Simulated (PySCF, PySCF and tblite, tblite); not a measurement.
**PhCHF2 (C₇H₆F₂): conformers and averaged spectra**

Which conformers does PhCHF2 (C₇H₆F₂) (`FC(F)c1ccccc1`) populate, and what do their averaged NMR parameters look like?

Computed with tblite 0.8.0 (tight binding) and PySCF 2.14.0 (DFT, with response routines of our own); each step states its level. Atoms count from 0 throughout.

## 1. The starting structure

15 atoms, charge 0, multiplicity 1; geometry from: MMFF94s geometry.

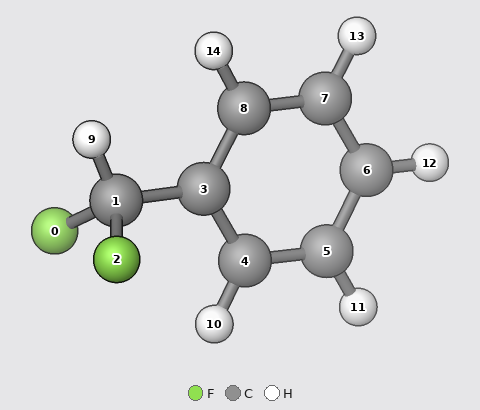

The starting geometry (fluorine green, carbon grey, hydrogen white), atoms numbered.

## 2. GFN2-xTB relaxation, conformer 1

What the job is given:

```
{"job": {"xc": "GFN2-xTB", "basis": "xTB", "kind": "relax"}, "charge": 0, "multiplicity": 1}
F      2.820500    -0.447500     0.937000
C      2.193600     0.184000    -0.116900
F      2.713400    -0.404000    -1.228900
C      0.697100     0.087900    -0.043300
C      0.082400    -1.182500    -0.022400
C     -1.310800    -1.293200     0.034300
C     -2.094000    -0.142400     0.095400
C     -1.490000     1.118100     0.099100
C     -0.101100     1.224700     0.029400
H      2.524100     1.221600    -0.097800
H      0.690000    -2.083600    -0.079900
H     -1.775600    -2.277700     0.041900
H     -3.182000    -0.231700     0.161100
H     -2.109900     2.006000     0.140800
H      0.337800     2.228300     0.028200
```

Launch:

```sh
$ OMP_NUM_THREADS=1 python ens_run.py task.json out
```

The driver reads the study from task.json and runs its stages one after another.

Output:

```text
step      E/eV     max force
  0    -748.21312    1.099
  1    -748.24361    0.376
  2    -748.25761    0.348
  3    -748.26633    0.225
  4    -748.26928    0.164
  5    -748.27145    0.117
  6    -748.27298    0.108
  7    -748.27428    0.097
  8    -748.27504    0.063
  9    -748.27541    0.049
 10    -748.27560    0.037
 11    -748.27560    0.037
 12    -748.27568    0.026
 13    -748.27581    0.021
 14    -748.27585    0.020
 15    -748.27592    0.021
 16    -748.27596    0.019
 17    -748.27600    0.015
 18    -748.27603    0.018
 19    -748.27607    0.021
 20    -748.27609    0.022
 21    -748.27612    0.020
 22    -748.27615    0.015
 23    -748.27617    0.010
 24    -748.27618    0.010
 25    -748.27619    0.009
 26    -748.27620    0.008
 27    -748.27621    0.004
 28    -748.27621    0.004
 29    -748.27621    0.004
 30    -748.27621    0.003
```

Relaxing gained 0.063 eV and moved the atoms by 0.03 Å on average (rms).

GFN2-xTB relaxation, conformer 2:

What the job is given:

```
{"job": {"xc": "GFN2-xTB", "basis": "xTB", "kind": "relax"}, "charge": 0, "multiplicity": 1}
F     -2.775100     1.076000    -0.468400
C     -2.208600     0.018500     0.145500
F     -2.782400    -1.095500    -0.379400
C     -0.702800     0.011400     0.027500
C      0.013000     1.205500    -0.036700
C      1.402800     1.197400    -0.123300
C      2.099700    -0.009100    -0.115600
C      1.405200    -1.209600    -0.022200
C      0.010300    -1.210500     0.051400
H     -2.488300     0.055200     1.216800
H     -0.517400     2.157200    -0.056700
H      1.950600     2.132100    -0.187900
H      3.179200    -0.017200    -0.163900
H      1.942900    -2.158800    -0.024500
H     -0.533400    -2.144500     0.115500
```

Output:

```text
step      E/eV     max force
  0    -748.21379    1.118
  1    -748.23766    0.339
  2    -748.24830    0.252
  3    -748.25496    0.210
  4    -748.25680    0.141
  5    -748.25841    0.117
  6    -748.25967    0.112
  7    -748.26081    0.093
  8    -748.26132    0.065
  9    -748.26159    0.033
 10    -748.26159    0.033
 11    -748.26170    0.032
 12    -748.26190    0.021
 13    -748.26194    0.020
 14    -748.26200    0.019
 15    -748.26206    0.019
 16    -748.26212    0.019
 17    -748.26217    0.018
 18    -748.26221    0.019
 19    -748.26225    0.016
 20    -748.26228    0.011
 21    -748.26229    0.009
 22    -748.26230    0.009
 23    -748.26232    0.015
 24    -748.26234    0.016
 25    -748.26236    0.010
 26    -748.26238    0.009
 27    -748.26239    0.008
 28    -748.26240    0.011
 29    -748.26241    0.011
 30    -748.26243    0.009
 31    -748.26243    0.007
 32    -748.26244    0.009
 33    -748.26245    0.010
 34    -748.26246    0.009
 35    -748.26246    0.004
 36    -748.26247    0.003
```

Relaxing gained 0.049 eV and moved the atoms by 0.03 Å on average (rms).

## 3. DFT optimisation, start 1: PBE0-D3(BJ)/def2-SVP

What the job is given:

```
{"job": {"kind": "geom", "xc": "PBE0", "basis": "def2-SVP", "d3": "d3bj", "grid": 1, "maxiter": 40}, "charge": 0, "multiplicity": 1}
F      2.765598    -0.455725     0.935420
C      2.175089     0.189029    -0.106580
F      2.658157    -0.411313    -1.227433
C      0.677595     0.082597    -0.034177
C      0.084655    -1.173952    -0.029828
C     -1.292417    -1.284513     0.037373
C     -2.077214    -0.145020     0.100060
C     -1.485768     1.107328     0.095407
C     -0.108428     1.224423     0.028246
H      2.539063     1.228092    -0.103249
H      0.706617    -2.055036    -0.079129
H     -1.752840    -2.260911     0.040856
H     -3.152201    -0.232472     0.152683
H     -2.097650     1.995433     0.144158
H      0.355329     2.200033     0.024280
```

Output:

```text
step      E/eV     max force
  0    -12767.52566   0.6389
  1    -12767.55644   0.2919
  2    -12767.55614   0.3326
  3    -12767.55930   0.0314
  4    -12767.55969   0.0533
  5    -12767.55376   0.4019
  6    -12767.55987   0.0410
  7    -12767.55930   0.1324
  8    -12767.56003   0.0214
```

It took 97 s on 1 thread of Arm Neoverse V2, shared host; peak memory 0.61 GiB.

Gain 0.034 eV; displacement 0.02 Å root mean square.

## 4. DFT optimisation, start 2: PBE0-D3(BJ)/def2-SVP

What the job is given:

```
{"job": {"kind": "geom", "xc": "PBE0", "basis": "def2-SVP", "d3": "d3bj", "grid": 1, "maxiter": 40}, "charge": 0, "multiplicity": 1}
F     -2.729458     1.074673    -0.479184
C     -2.181859     0.013876     0.164795
F     -2.736374    -1.092074    -0.391216
C     -0.678967     0.004541     0.050296
C      0.015552     1.203202    -0.037492
C      1.396577     1.191628    -0.121687
C      2.084067    -0.010362    -0.115267
C      1.389368    -1.205013    -0.027711
C      0.008257    -1.201507     0.056445
H     -2.526134     0.057578     1.214002
H     -0.526266     2.136793    -0.049320
H      1.935559     2.124070    -0.194431
H      3.161746    -0.016146    -0.181412
H      1.922837    -2.143476    -0.027141
H     -0.539319    -2.129795     0.117410
```

Output:

```text
step      E/eV     max force
  0    -12767.54772   0.6736
  1    -12767.58268   0.1710
  2    -12767.58358   0.1012
  3    -12767.58455   0.0805
  4    -12767.58488   0.0682
  5    -12767.58506   0.0148
```

Wall time 64 s (1 thread of Arm Neoverse V2, shared host); peak memory 0.6 GiB.

The energy fell by 0.037 eV, and the atoms moved 0.02 Å (root mean square).

## 5. Shieldings, conformer 1: PBE0/pcSseg-1 in chloroform

What the job is given:

```
{"job": {"xc": "PBE0", "basis": "pcSseg-1", "solvent": "chloroform", "kind": "nmr", "pop": true}, "charge": 0, "multiplicity": 1}
F      2.758353    -0.417807     0.957352
C      2.185261     0.187886    -0.108896
F      2.657317    -0.439489    -1.211713
C      0.691645     0.079924    -0.037676
C      0.091289    -1.182925    -0.037955
C     -1.293265    -1.292348     0.031169
C     -2.084329    -0.143531     0.101346
C     -1.487911     1.114980     0.102887
C     -0.099296     1.225229     0.033420
H      2.526964     1.237346    -0.134259
H      0.716358    -2.076930    -0.093715
H     -1.762328    -2.278968     0.030167
H     -3.172010    -0.232483     0.154456
H     -2.104458     2.015006     0.157366
H      0.371995     2.212105     0.034138
```

Output:

```text
coarse grid: 13496 points
cycle   1  E = -469.3393196451  dE =  1.467e+00  |g| = 6.871e-01  |ddm| = 3.775e+00
cycle   2  E = -469.2786829628  dE =  6.064e-02  |g| = 9.488e-01  |ddm| = 1.110e+00
cycle   3  E = -469.4230850031  dE = -1.444e-01  |g| = 6.622e-02  |ddm| = 6.174e-01
cycle   4  E = -469.4237419744  dE = -6.570e-04  |g| = 4.042e-02  |ddm| = 9.790e-02
cycle   5  E = -469.4241416704  dE = -3.997e-04  |g| = 9.458e-03  |ddm| = 4.475e-02
cycle   6  E = -469.4241626225  dE = -2.095e-05  |g| = 3.135e-03  |ddm| = 1.043e-02
cycle   7  E = -469.4241650725  dE = -2.450e-06  |g| = 3.787e-04  |ddm| = 2.958e-03
final grid: 133896 points
cycle   8  E = -469.4900103076  dE = -4.538e-05  |g| = 7.570e-03  |ddm| = 4.623e-02
cycle   9  E = -469.4900077067  dE =  2.601e-06  |g| = 8.980e-03  |ddm| = 1.569e-02
cycle  10  E = -469.4900240236  dE = -1.632e-05  |g| = 1.012e-03  |ddm| = 7.691e-03
cycle  11  E = -469.4900241852  dE = -1.616e-07  |g| = 2.276e-04  |ddm| = 9.160e-04
cycle  12  E = -469.4900241934  dE = -8.146e-09  |g| = 8.240e-05  |ddm| = 2.155e-04
cycle  13  E = -469.4900241949  dE = -1.542e-09  |g| = 2.856e-05  |ddm| = 1.019e-04
cycle  14  E = -469.4900241951  dE = -2.038e-10  |g| = 7.136e-06  |ddm| = 3.042e-05
converged SCF energy = -469.4900241951

GIAO shielding tensors (ppm)
atom      isotropic    diamagn.    paramagn.     s11        s22        s33       span
  0 F      294.228     472.988    -178.760    204.207    319.085    359.392    155.185
  1 C       65.290     236.828    -171.538     55.308     68.992     71.569     16.260
  2 F      296.910     473.008    -176.098    205.922    324.561    360.248    154.326
  3 C       43.472     264.130    -220.658    -52.118     15.727    166.806    218.924
  4 C       51.961     249.590    -197.629    -56.051     29.436    182.498    238.550
  5 C       49.050     253.653    -204.603    -61.904     31.149    177.906    239.810
  6 C       46.815     253.580    -206.765    -65.096     28.690    176.851    241.947
  7 C       50.225     253.470    -203.245    -59.583     32.998    177.262    236.845
  8 C       51.029     250.605    -199.576    -54.526     36.614    171.000    225.525
  9 H       24.674      27.712      -3.038     21.960     23.633     28.430      6.471
 10 H       23.127      30.659      -7.532     19.151     21.988     28.242      9.091
 11 H       23.395      29.631      -6.235     19.857     23.885     26.445      6.588
 12 H       23.434      29.316      -5.882     20.119     24.011     26.174      6.055
 13 H       23.509      29.644      -6.135     20.028     24.202     26.297      6.269
 14 H       23.616      31.647      -8.031     20.104     23.289     27.455      7.352
```

It took 24 s on 1 thread of Arm Neoverse V2, shared host; peak memory 1.1 GiB.

Key values: HOMO -7.60 eV, LUMO -0.75 eV; dipole 2.74 D.

## 6. Single-point energy, conformer 1: B3LYP/def2-SVPD in chloroform

The job, as its differences from that of step 5:

```diff
@@ -1,2 +1,2 @@
-{"job": {"xc": "PBE0", "basis": "pcSseg-1", "solvent": "chloroform", "kind": "nmr", "pop": true}, "charge": 0, "multiplicity": 1}
+{"job": {"xc": "B3LYP", "basis": "def2-SVPD", "solvent": "chloroform", "kind": "sp"}, "charge": 0, "multiplicity": 1}
 F      2.758353    -0.417807     0.957352
```

Output:

```text
coarse grid: 13496 points
cycle   1  E = -469.5627951893  dE =  1.322e+00  |g| = 6.801e-01  |ddm| = 2.040e+01
cycle   2  E = -469.4759560261  dE =  8.684e-02  |g| = 1.001e+00  |ddm| = 4.069e+00
cycle   3  E = -469.6504491851  dE = -1.745e-01  |g| = 7.853e-02  |ddm| = 1.923e+00
cycle   4  E = -469.6514509150  dE = -1.002e-03  |g| = 4.269e-02  |ddm| = 3.861e-01
cycle   5  E = -469.6518989811  dE = -4.481e-04  |g| = 1.068e-02  |ddm| = 1.454e-01
cycle   6  E = -469.6519255395  dE = -2.656e-05  |g| = 4.177e-03  |ddm| = 4.454e-02
cycle   7  E = -469.6519301830  dE = -4.644e-06  |g| = 3.190e-04  |ddm| = 1.332e-02
final grid: 133896 points
cycle   8  E = -469.7298764577  dE = -4.942e-05  |g| = 6.419e-03  |ddm| = 3.616e-01
cycle   9  E = -469.7298702259  dE =  6.232e-06  |g| = 8.874e-03  |ddm| = 7.360e-02
cycle  10  E = -469.7298852461  dE = -1.502e-05  |g| = 7.269e-04  |ddm| = 2.759e-02
cycle  11  E = -469.7298853501  dE = -1.040e-07  |g| = 1.912e-04  |ddm| = 3.597e-03
cycle  12  E = -469.7298853573  dE = -7.183e-09  |g| = 7.579e-05  |ddm| = 9.353e-04
cycle  13  E = -469.7298853586  dE = -1.371e-09  |g| = 2.693e-05  |ddm| = 2.982e-04
cycle  14  E = -469.7298853588  dE = -1.921e-10  |g| = 6.371e-06  |ddm| = 1.000e-04
converged SCF energy = -469.7298853588
```

Wall time 19 s (1 thread of Arm Neoverse V2, shared host); peak memory 0.97 GiB.

Key values: HOMO -7.36 eV, LUMO -0.98 eV; dipole 2.91 D.

## 7. Shieldings, conformer 2: PBE0/pcSseg-1 in chloroform

What the job is given:

```
{"job": {"xc": "PBE0", "basis": "pcSseg-1", "solvent": "chloroform", "kind": "nmr", "pop": false}, "charge": 0, "multiplicity": 1}
F     -2.720879     1.093239    -0.450752
C     -2.192765     0.013057     0.167428
F     -2.727089    -1.093787    -0.396089
C     -0.693945     0.004861     0.041433
C      0.007904     1.208363    -0.049017
C      1.398811     1.199108    -0.124332
C      2.092418    -0.010183    -0.110114
C      1.391439    -1.212170    -0.023148
C      0.000597    -1.206376     0.052465
H     -2.524608     0.040225     1.221868
H     -0.540620     2.151937    -0.070988
H      1.944154     2.142584    -0.199469
H      3.183169    -0.016055    -0.170500
H      1.931059    -2.161891    -0.019435
H     -0.554059    -2.144925     0.108737
```

Output:

```text
coarse grid: 13496 points
cycle   1  E = -469.3380270316  dE =  1.472e+00  |g| = 6.861e-01  |ddm| = 3.767e+00
cycle   2  E = -469.2747122939  dE =  6.331e-02  |g| = 9.537e-01  |ddm| = 1.135e+00
cycle   3  E = -469.4221744824  dE = -1.475e-01  |g| = 6.958e-02  |ddm| = 6.524e-01
cycle   4  E = -469.4229242894  dE = -7.498e-04  |g| = 4.140e-02  |ddm| = 1.003e-01
cycle   5  E = -469.4233445523  dE = -4.203e-04  |g| = 9.596e-03  |ddm| = 4.476e-02
cycle   6  E = -469.4233662380  dE = -2.169e-05  |g| = 3.087e-03  |ddm| = 1.068e-02
cycle   7  E = -469.4233686019  dE = -2.364e-06  |g| = 3.592e-04  |ddm| = 2.964e-03
final grid: 133896 points
cycle   8  E = -469.4894002965  dE = -4.753e-05  |g| = 6.824e-03  |ddm| = 4.721e-02
cycle   9  E = -469.4893994061  dE =  8.904e-07  |g| = 7.628e-03  |ddm| = 1.465e-02
cycle  10  E = -469.4894120885  dE = -1.268e-05  |g| = 9.913e-04  |ddm| = 7.048e-03
cycle  11  E = -469.4894122285  dE = -1.399e-07  |g| = 2.167e-04  |ddm| = 9.231e-04
cycle  12  E = -469.4894122352  dE = -6.779e-09  |g| = 7.585e-05  |ddm| = 1.950e-04
cycle  13  E = -469.4894122365  dE = -1.258e-09  |g| = 2.753e-05  |ddm| = 9.373e-05
cycle  14  E = -469.4894122367  dE = -1.895e-10  |g| = 7.155e-06  |ddm| = 3.017e-05
converged SCF energy = -469.4894122367

GIAO shielding tensors (ppm)
atom      isotropic    diamagn.    paramagn.     s11        s22        s33       span
  0 F      320.853     472.362    -151.509    224.535    353.267    384.757    160.222
  1 C       66.521     236.059    -169.538     44.702     65.686     89.177     44.475
  2 F      319.765     472.389    -152.624    222.377    353.108    383.808    161.431
  3 C       42.889     265.792    -222.902    -52.598     22.404    158.863    211.461
  4 C       53.727     249.681    -195.954    -52.774     33.144    180.810    233.584
  5 C       49.906     253.666    -203.760    -60.809     32.625    177.901    238.711
  6 C       48.253     253.599    -205.347    -63.288     30.689    177.357    240.645
  7 C       49.898     253.666    -203.768    -60.850     32.621    177.922    238.771
  8 C       53.607     249.737    -196.130    -52.953     33.094    180.680    233.633
  9 H       24.424      26.443      -2.020     21.803     23.963     27.505      5.702
 10 H       23.479      31.243      -7.764     19.167     22.711     28.559      9.392
 11 H       23.487      29.681      -6.194     19.930     24.113     26.419      6.488
 12 H       23.498      29.394      -5.897     20.140     24.142     26.211      6.071
 13 H       23.486      29.682      -6.196     19.934     24.109     26.416      6.481
 14 H       23.484      31.227      -7.744     19.195     22.710     28.546      9.351
```

It took 23 s on 1 thread of Arm Neoverse V2, shared host; peak memory 1.1 GiB.

Key values: HOMO -7.59 eV, LUMO -0.66 eV; dipole 2.58 D.

## 8. Single-point energy, conformer 2: B3LYP/def2-SVPD in chloroform

The job, as its differences from that of step 7:

```diff
@@ -1,2 +1,2 @@
-{"job": {"xc": "PBE0", "basis": "pcSseg-1", "solvent": "chloroform", "kind": "nmr", "pop": false}, "charge": 0, "multiplicity": 1}
+{"job": {"xc": "B3LYP", "basis": "def2-SVPD", "solvent": "chloroform", "kind": "sp"}, "charge": 0, "multiplicity": 1}
 F     -2.720879     1.093239    -0.450752
```

Output:

```text
coarse grid: 13496 points
cycle   1  E = -469.5603215464  dE =  1.329e+00  |g| = 6.818e-01  |ddm| = 1.768e+01
cycle   2  E = -469.4706203712  dE =  8.970e-02  |g| = 1.007e+00  |ddm| = 3.636e+00
cycle   3  E = -469.6488888018  dE = -1.783e-01  |g| = 8.104e-02  |ddm| = 2.066e+00
cycle   4  E = -469.6499708290  dE = -1.082e-03  |g| = 4.409e-02  |ddm| = 3.419e-01
cycle   5  E = -469.6504538926  dE = -4.831e-04  |g| = 1.089e-02  |ddm| = 1.468e-01
cycle   6  E = -469.6504818212  dE = -2.793e-05  |g| = 4.082e-03  |ddm| = 4.574e-02
cycle   7  E = -469.6504862219  dE = -4.401e-06  |g| = 3.063e-04  |ddm| = 1.253e-02
final grid: 133896 points
cycle   8  E = -469.7285550930  dE = -5.544e-05  |g| = 5.219e-03  |ddm| = 4.005e-01
cycle   9  E = -469.7285517547  dE =  3.338e-06  |g| = 6.881e-03  |ddm| = 6.259e-02
cycle  10  E = -469.7285613193  dE = -9.565e-06  |g| = 6.702e-04  |ddm| = 2.262e-02
cycle  11  E = -469.7285613977  dE = -7.842e-08  |g| = 1.870e-04  |ddm| = 2.328e-03
cycle  12  E = -469.7285614045  dE = -6.788e-09  |g| = 6.253e-05  |ddm| = 8.213e-04
cycle  13  E = -469.7285614054  dE = -8.474e-10  |g| = 2.531e-05  |ddm| = 2.329e-04
converged SCF energy = -469.7285614054
```

It took 18 s on 1 thread of Arm Neoverse V2, shared host; peak memory 0.95 GiB.

Key values: HOMO -7.34 eV, LUMO -0.89 eV; dipole 2.78 D.

[end of part 1 of 3]
